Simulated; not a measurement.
# Lattice dynamics of AgBr (model cell, started as NiAs type), part 3 of 3

How does AgBr (model cell, started as NiAs type) vibrate, and is this structure a minimum?

DFT PBE, scalar-relativistic, plane waves, PAW; PAW set soft_1.

So far. Step 5 (Relaxing to small forces for the phonons, k-mesh 9×9×6): The forces vanish by symmetry and the pressure is -0.007 GPa, within the tolerances set. The cell now holds 25.08 Å³/atom. Step 6 (Zone-centre response): Before it was imposed, the acoustic sum rule was missed by 1.1e-4 eV/Å² and the charge sum rule by 0.0051 e. Small misses are needed for a sound result but don't prove that mesh and cutoff are converged. The relaxed cell has a = 4.267, c = 6.363 Å (conventional setting).

The structure was built from a prototype and need not be the compound's stable phase.

### 7. Response at finite wavevector

Stability and thermal properties need the whole zone. Linear response on a 3×3×2 q mesh gives force constants as far as a supercell of that size would, and the tensors from the zone-centre run are typed in so that the long-range dipole term is interpolated apart.

The input, input.yaml:

```yaml
crystal:
  lattice:
    - [4.2672530952, 0.0, 0.0]
    - [-2.1336265476, 3.6955495848, 0.0]
    - [0.0, 0.0, 6.3626524306]
  atoms:
    - { symbol: Ag, position: [0.0, 0.0, 0.0] }
    - { symbol: Ag, position: [0.0, 0.0, 0.5] }
    - { symbol: Br, position: [0.3333333333, 0.6666666667, 0.25] }
    - { symbol: Br, position: [0.6666666667, 0.3333333333, 0.75] }
kpoints:
  mp_grid: { grid: [9, 9, 6] }
hamiltonian:
  xc: pbe
  pseudopotentials: { kind: paw, paw: { folder: soft_1 } }
scf:
  occupations: { method: fixed }
output:
  eigenvalues: true
phonons:
  method: dfpt
  qmesh: [3, 3, 2]
  temperatures: { t_max: 1000, t_step: 50 }
  qpath:
    path:
      - [[0.0, 0.0, 0.0], [0.5, 0.0, 0.0], [0.33333333, 0.33333333, 0.0], [0.0, 0.0, 0.0], [0.0, 0.0, 0.5], [0.5, 0.0, 0.5], [0.33333333, 0.33333333, 0.5], [0.0, 0.0, 0.5]]
      - [[0.5, 0.0, 0.5], [0.5, 0.0, 0.0]]
      - [[0.33333333, 0.33333333, 0.5], [0.33333333, 0.33333333, 0.0]]
    npoints: 10
  non_analytic_term:
    high_frequency_dielectric_tensor: [[5.9863, 0.0, 0.0], [0.0, 5.9863, 0.0], [0.0, 0.0, 5.848]]
    born_effective_charges:
      - { species: Ag, tensor: [[1.5593, 0.0, 0.0], [0.0, 1.5593, 0.0], [0.0, 0.0, 1.4499]] }
      - { species: Ag, tensor: [[1.5593, 0.0, 0.0], [0.0, 1.5593, 0.0], [0.0, 0.0, 1.4499]] }
      - { species: Br, tensor: [[-1.5593, 0.0, 0.0], [0.0, -1.5593, 0.0], [0.0, 0.0, -1.4499]] }
      - { species: Br, tensor: [[-1.5593, 0.0, 0.0], [0.0, -1.5593, 0.0], [0.0, 0.0, -1.4499]] }
    source: "zone-centre run at this cell"
```

Run with:

```
> dft run input.yaml --threads 4 --pin off --max-ram 10240MiB --backend cpu --events-out ev --progress --plain --runs-dir out
```

Numbers of over 12 decimals in the logs are rounded to 6 here.

What it wrote:

```text
Warning: phonons: the dynamical matrix that this run interpolates holds no multipole term above the dipole-dipole one, and a site of this crystal is no centre of inversion, so its interpolated transverse optical and acoustic branches and sound speeds can stay off near Gamma, and the density of states and the thermodynamics with them. What a run solves at a wave vector of phonons.qpoints, Gamma apart, where the deck admits one, is free of this, and under fd what a larger phonons.supercell samples
[...]
Crystal: 4 atoms, lattice volume = 100.338 Å³
Basis set: ecut = 420 eV, 1959 PW (Γ), exchange–correlation on 60×60×96 points (8 copies of the dense FFT grid, shifted against one another)
Bands: 32, of which v1, the nominal top of the filled ones, is band 26 counted from 1 (25 counted from 0)
Symmetry: 24 space group operations
k-points: 48 of 486
[...]
SCF iter   1: F=—  HF=-20749.666918 eV  |F-HF|=—  |Δ(HF+E_count)|=         —  Δρ=4.28e-2  dr2=2.48e0  ethr=3.10e-3  ⟨swp⟩=4.1  Hψ=4820  notcnv=0  defer=162
[...]
SCF iter  11: F=-20748.885990 eV  HF=-20748.885990 eV  |F-HF|=3.64e-12  |Δ(HF+E_count)|=  4.00e-11  Δρ=2.00e-8  dr2=3.23e-13  ethr=1.00e-12  ⟨swp⟩=11.8  Hψ=9360  notcnv=0
SCF 1 converged in 11 iterations: F = -20748.885990 eV  dr2 = 3.23e-13
[...]
DFPT response loops at q = (0, 0, 0) (fractional): preconditioner auto → Resta (q_TF=auto, 2.445 Å⁻¹)  ε∞=9.9 (no band partly filled); β = 1.00, the filter's whole step (`scf.mixing.beta` (0.50) is not read by the response loops at its default; to damp them type it under 1.00, their step now; it binds the ground state too); Broyden in place of MSR1
[...]
SCF converged after 11 iterations
Free energy (F): -20748.885990 eV
[...]
Internal energy: -20748.885990 eV  (E = F + TS)
E sigma→0 (E₀):  -20748.885990 eV
Fermi energy:    7.117585 eV
[...]
--- Band table (eV; the first three rows and the last of 48) ---
  k-point 0: bands = [... 22 lower, 5.7709, 5.8097, 7.1081, 7.1081, 7.7346, 10.7208, 14.0919, 14.0919, ... 2 higher]
  k-point 1: bands = [... 22 lower, 5.6465, 5.6714, 7.0400, 7.0400, 8.1850, 10.6823, 14.1134, 14.1496, ... 2 higher]
  k-point 2: bands = [... 22 lower, 6.1009, 6.1009, 6.8386, 6.8386, 9.0272, 10.4323, 14.2519, 14.3428, ... 2 higher]
  k-point 47: bands = [... 22 lower, 5.2301, 5.2301, 7.0478, 7.0478, 11.2552, 11.2552, 12.6568, 12.6568, ... 2 higher]
--- Phonons (Γ-DFPT): 4 representative perturbations + reference (Σ response iterations 12) ---
  ASR residual: 1.053e-4 → 0.000e0 eV/Å²; symmetrization residual: 4.388e-6 eV/Å²
  ASR residual per site (eV/Å²): 1.05e-4 1.05e-4 1.89e-5 1.89e-5
[...]
--- Phonons (arbitrary-q DFPT): 6 irreducible q on the 3×3×2 mesh ---
  q = [0.0000, 0.0000, 0.0000] (star 1, of the zone-centre solve; hermiticity 4.01e-6, symmetrization 4.79e-12): -0.00 -0.00 -0.00 41.00 43.45 43.45 56.88 56.88 74.82 74.82 79.55 117.99
  q = [0.0000, 0.0000, -0.5000] (star 1, 4 solved perturbations in 350 linear systems a pass and spin channel, the states on 140 of 486 k-point pairs; hermiticity 7.76e-6, symmetrization 1.76e-10): 21.70 21.70 21.70 21.70 59.81 59.81 69.62 69.62 69.62 69.62 107.14 107.14
[...]
sum rule: each row above includes the acoustic sum rule's correction from the zone centre's row sums; it moved no ω² by more than (0.52 cm⁻¹)²
  mesh force constants: q→R imaginary residual 0.00e0; ASR residual 1.053e-4 → 0.000e0 eV/Å²; symmetrization residual 3.109e-15 eV/Å²
  interpolated dispersion: 94 rows × 12 modes
  density of states and harmonic sums: on the 18×18×10 q-mesh, interpolated from the force constants of a 3×3×2 supercell (with the dipole–dipole term of supplied tensors)
  largest difference from the sums on the solved wave vectors: F 4.83e-2 eV, S 6.26e-5 and C_V 1.43e-5 eV/K
  zero-point energy: 0.048985 eV/cell   skipped modes (ω ≤ 0): 3   left out of the sums: 7.72e-5 of the cell's modes: C_V's classical limit lies that fraction below 3 k_B per atom; for a crystal, a wire or a layer, F and S can be off by more, and a phonons.interpolated_qmesh denser along its periods is the remedy for the sampling
```

Elapsed: 4.9 min, on 4 threads of Arm Neoverse V2, shared host; peak memory 1.9 GiB; 19 min of CPU time.

This step gave:

```yaml
sum_rule_residual_before_enforcement: 1.05e-4 eV/Å²
lowest_frequency_on_the_path: 0 cm⁻¹
highest_frequency_on_the_path_or_at_a_solved_wavevector: 125.2 cm⁻¹
mean_frequency: 65.8 cm⁻¹
debye_temperature_second_moment: 136 K
logarithmic_mean_frequency: 57.7 cm⁻¹
lowest_mode_on_the_q_mesh_acoustic_modes_at_gamma_apart: 21.7 cm⁻¹
zero_point_energy_per_atom: 12.25 meV
heat_capacity_at_300_k: 24.69 J/(mol atoms K)
vibrational_entropy_at_300_k: 57.11 J/(mol atoms K)
```

Frequencies (cm⁻¹) solved at each irreducible wavevector; negative means imaginary. Frequencies by wavevector, by row:

```tsv
q in reciprocal lattice units	star	mode 1	mode 2	mode 3	mode 4	mode 10	mode 11	mode 12
0 0 0	1	0	0	0	41	74.8	79.5	118
0 0 -0.5	1	21.7	21.7	21.7	21.7	69.6	107.1	107.1
0 0.3333 0	6	23.4	23.7	43.4	44.9	106.8	107.2	121
0 0.3333 -0.5	6	29.9	29.9	32.4	32.4	79.6	115.8	115.8
0.3333 0.3333 0	2	22.5	31.5	45	45	96.8	105.8	119.7
0.3333 0.3333 -0.5	2	29.7	29.7	35.1	35.1	112.8	114.2	114.2
```

Interpolated from a 3×3×2 q mesh, with the LO-TO term (at Γ the limit along the path; where Γ stands inside the path, tables give the limit on arrival). Phonon branches along the path, in cm⁻¹:

```tsv
point	branch 1	branch 2	branch 3	branch 4	branch 9	branch 10	branch 11	branch 12
Γ	0	0	0	41	75	80	118	120
M	28	31	37	43	100	102	116	120
K	22	32	45	45	97	97	106	120
Γ	0	0	0	41	75	80	118	120
A	22	22	22	22	70	70	107	107
L	34	34	37	37	82	82	124	124
H	30	30	35	35	113	113	114	114
A	22	22	22	22	70	70	107	107
jump to L	34	34	37	37	82	82	124	124
M	28	31	37	43	100	102	116	120
jump to H	30	30	35	35	113	113	114	114
K	22	32	45	45	97	97	106	120
```

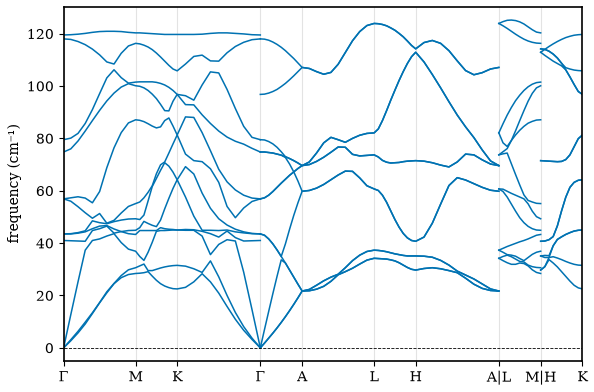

Phonon branches along the path.

The phonon density of states has structure finer than the step of the table below, so its rows give means over 10 cm⁻¹, whole bins alone (the curve runs from 0.5 to 126 cm⁻¹). Peaks (cm⁻¹: height): 31.5: 0.339, 45.5: 0.187, 47.5: 0.152, 71.5: 0.185, 119.5: 0.198.

Tetrahedra on a 18×18×10 mesh, mean over bins of 1 cm-1. Interpolated from a 3×3×2 q mesh. Phonon density of states against wavenumber; means over each step:

```tsv
wavenumber (cm⁻¹)	phonon density of states (1/cm⁻¹/cell)
10	0.0124
20	0.0494
30	0.208
40	0.134
50	0.122
60	0.103
70	0.133
80	0.0848
90	0.0769
100	0.0760
110	0.0909
120	0.111
```

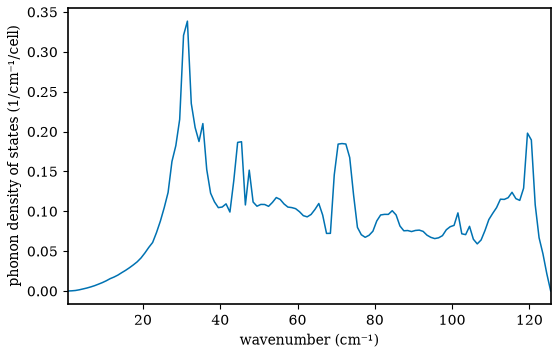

Phonon density of states against wavenumber.

The partial phonon density of states has structure finer than the step of the table below, so its rows give means over 10 cm⁻¹, whole bins alone (the curve runs from -10 to 139 cm⁻¹). Peaks (cm⁻¹: height): Ag 31.2: 0.194, 45.2: 0.108, 71.4: 0.102; Br 31.2: 0.0618, 119.1: 0.125.

Phonopy on the run's constants, 15x15x9 mesh, Gaussian sigma 2.0 cm-1. Interpolated from a 3×3×2 q mesh. Table of partial phonon density of states by wavenumber; means over each step; values in 1/cm⁻¹/cell:

```tsv
wavenumber (cm⁻¹)	Ag	Br
0	6.0e-4	4.4e-4
10	0.00772	0.00537
20	0.0349	0.0176
30	0.151	0.0495
40	0.0980	0.0387
50	0.0726	0.0484
60	0.0526	0.0473
70	0.0822	0.0470
80	0.0439	0.0470
90	0.0203	0.0550
100	0.0132	0.0632
110	0.0113	0.0804
120	0.0111	0.0963
130	2.6e-4	0.00376
```

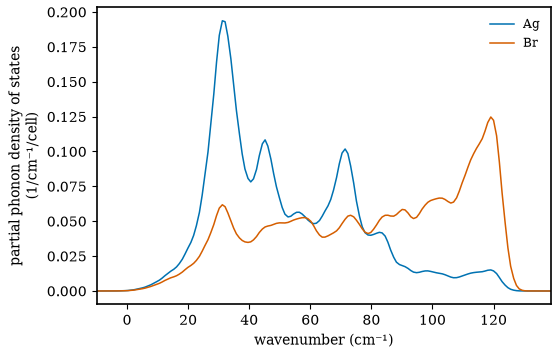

Partial phonon density of states, plotted against wavenumber.

Harmonic thermodynamic functions per atom, from the density of states. Interpolated from a 3×3×2 q mesh. Thermodynamic functions, by row:

```tsv
T (K)	F_vib (meV/atom)	S (J/mol-atom/K)	C_V (J/mol-atom/K)
0	12.25	0	0
50	8.8	16.18	18.3
100	-3.64	30.67	22.85
200	-44.86	47.15	24.38
300	-99.22	57.11	24.69
400	-162.3	64.23	24.8
500	-231.8	69.77	24.85
600	-306.5	74.3	24.88
700	-385.6	78.14	24.89
800	-468.3	81.46	24.91
900	-554.3	84.39	24.91
1000	-643.2	87.02	24.92
```

Harmonic mean-square displacement, third of the trace. Interpolated from a 3×3×2 q mesh. Mean square displacements, by row:

```tsv
T (K)	Ag1 U_eq (Å²)	Ag2 U_eq (Å²)	Br3 U_eq (Å²)	Br4 U_eq (Å²)
0	0.00379	0.00379	0.00347	0.00347
100	0.01767	0.01767	0.01358	0.01358
300	0.05203	0.05203	0.03941	0.03941
600	0.1039	0.1039	0.07858	0.07858
```

Symmetry leaves 6 wavevectors to solve. The lowest mode among them, the acoustic zeros apart, lies at q = (0, 0, -0.5) and is real, 21.7 cm⁻¹.

### 8. Isotope substitution, element Ag, natural mass 107.868 amu

An isotope changes the mass and not the force constants, so no new electronic calculation is needed; the shifts show which modes move this element.

The same force constants with the mass of Ag changed from 107.868 to 108.905 u (phonopy, no LO-TO term). Both lists are sorted by frequency; levels can cross, so a row need not hold one and the same mode. Modes under 3 cm⁻¹ are left out. Isotope shifts, by row, the first 40 of 45 rows:

```tsv
q	rank	natural mass (cm⁻¹)	changed mass (cm⁻¹)
0 0 0	4	41	40.92
0 0 0	5	43.45	43.25
0 0 0	6	43.45	43.25
0 0 0	7	56.88	56.88
0 0 0	8	56.88	56.88
0 0 0	9	74.82	74.67
0 0 0	10	74.82	74.67
0 0 0	11	79.55	79.17
0 0 0	12	118	118
0 0 -0.5	1	21.7	21.63
0 0 -0.5	2	21.7	21.63
0 0 -0.5	3	21.7	21.63
0 0 -0.5	4	21.7	21.63
0 0 -0.5	5	59.81	59.59
0 0 -0.5	6	59.81	59.59
0 0 -0.5	7	69.62	69.49
0 0 -0.5	8	69.62	69.49
0 0 -0.5	9	69.62	69.49
0 0 -0.5	10	69.62	69.49
0 0 -0.5	11	107.1	107
0 0 -0.5	12	107.1	107
0 0.3333 0	1	23.39	23.32
0 0.3333 0	2	23.66	23.57
0 0.3333 0	3	43.44	43.3
0 0.3333 0	4	44.94	44.78
0 0.3333 0	5	45.77	45.73
0 0.3333 0	6	47.89	47.68
0 0.3333 0	7	47.9	47.79
0 0.3333 0	8	74.08	73.8
0 0.3333 0	9	96.36	96.27
0 0.3333 0	10	106.8	106.6
0 0.3333 0	11	107.2	107.2
0 0.3333 0	12	121	120.9
0 0.3333 -0.5	1	29.92	29.81
0 0.3333 -0.5	2	29.92	29.81
0 0.3333 -0.5	3	32.41	32.3
0 0.3333 -0.5	4	32.41	32.3
0 0.3333 -0.5	5	67.73	67.43
0 0.3333 -0.5	6	67.73	67.43
0 0.3333 -0.5	7	74.62	74.53
```

A mode of this element alone would shift by -0.48 %. The highest zone-centre frequency without the field goes from 118.0 to 118.0 cm⁻¹ (+0.0 %). The product of the frequency ratios over all optical modes at Γ is 0.980; the product rule, (m/m′)^(3k/2) (M′/M)^(3/2) with k = 2 such atoms and M the mass of the cell, gives 0.980.

### 9. Isotope substitution, element Br, natural mass 79.904 amu

The same for Br, from 79.90 to 80.92 u.

A mode of this element alone would shift by -0.63 %. The highest zone-centre frequency without the field goes from 118.0 to 117.2 cm⁻¹ (-0.6 %). The product of the frequency ratios over all optical modes at Γ is 0.971; the product rule, (m/m′)^(3k/2) (M′/M)^(3/2) with k = 2 such atoms and M the mass of the cell, gives 0.971.

### 10. What came out

```
space group after relaxation (within 0.01 Å)            : P6_3/mmc
volume per atom                                         : 25.1 Å³
gap on the k-mesh                                       : 0.617 eV
highest optical mode at the zone centre (no LO-TO term) : 118 cm⁻¹
top of the zone-centre spectrum with the field          : 119 cm⁻¹
lowest optical zone-centre mode                         : 41.0 cm⁻¹
mean high-frequency dielectric constant                 : 5.94
mean static dielectric constant                         : 21.0
largest Born charge (third of the trace)                : 1.52 e
lowest mode on the q mesh (acoustic modes at Γ apart)   : 21.7 cm⁻¹
highest frequency on the path or at a solved wavevector : 125 cm⁻¹
zero-point energy per atom                              : 12.2 meV
heat capacity at 300 K                                  : 24.7 J/(mol atoms K)
vibrational entropy at 300 K                            : 57.1 J/(mol atoms K)
Debye temperature (second moment)                       : 136 K
imaginary modes on the 3×3×2 q mesh                     : none
```

What this shows: The structure is a minimum as far as tested: no mode is imaginary at the 6 irreducible wavevectors of the 3×3×2 mesh, and the softest away from the acoustic zeros lies at 22 cm⁻¹. Without the field, the optical modes at Γ span 41 to 118 cm⁻¹. The highest mode in this list at Γ, 118.0 cm⁻¹, is mostly motion of Br (100 % of the kinetic energy). With the macroscopic field of the longitudinal modes the top of the zone-centre spectrum lies at 119 cm⁻¹, against 118 cm⁻¹ without it. Lattice motion raises the mean dielectric constant from 5.940 to 21.03. The strongest infrared line is at 75 cm⁻¹. Averaged over orientations, the strongest Raman line at 532 nm and 300 K is at 57 cm⁻¹. The tensors are the static, non-resonant ones, while 532 nm light (2.33 eV) lies above the computed gap. With the field response the log warns that the k mesh is coarse for the force constants too, so the frequencies may not be converged. The program warns that the interpolation holds no quadrupole term, so branches close to Γ can be off in this crystal. The starting cell was built on a prototype and not taken from a measurement, so the phase need not exist. These are harmonic frequencies at zero temperature: anharmonic shifts, linewidths and thermal expansion are left out.

[Logs are printed without paths, hosts, clocks, repeated set-up lines and the standing remarks that a program may print on its own settings, such as how far it seeks lower states.]

[Hosts, paths, dates, database ids (printed as entryN), source tags and the programs' standing remarks are cut or masked in the printed files.]
